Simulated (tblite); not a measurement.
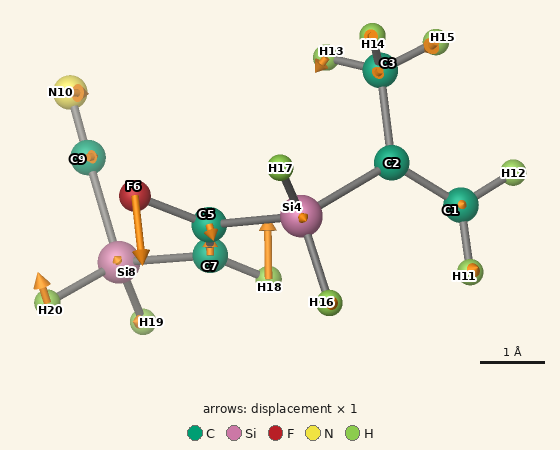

This is a relaxation of C₆H₁₀FNSi₂. The starting structure is drawn; orange arrows show the displacements, at their true length. The two geometries are superimposed by the best rigid fit.

A ball-and-stick model, seen at a tilt.

Theory: tblite, GFN2-xTB geometry optimisation, gas phase. 

### What did the optimiser do to the structure, and how much energy did it gain?

After 166 geometry steps the energy has fallen by 25.4 kJ/mol. F6 moves most after the best rigid fit: 1.14 Å. Largest moves by element: F 1.14 Å, H 1.02 Å, N 0.41 Å, C 0.33 Å, Si 0.16 Å. Among the contacts that change: Si4–C5 1.855 → 1.905 Å, C7–Si8 1.847 → 1.883 Å, Si4–H16 1.496 → 1.466 Å, Si8–H20 1.487 → 1.459 Å. Among the angles between lasting bonds that change: C7–Si8–C9 112.8° → 104.0°, H19–Si8–H20 106.0° → 113.8°, Si8–C7–H18 113.0° → 118.4°. Among other motions, groups turn about C7–Si8 by about 50°, Si4–C5 by about 40°.

Time and hardware: the GFN2-xTB geometry optimisation behind this (20 atoms in its input) took 2.8 s of wall time on one thread of Arm Neoverse N1, with a peak memory of 0.18 GiB. The host was shared, so the time is rough.
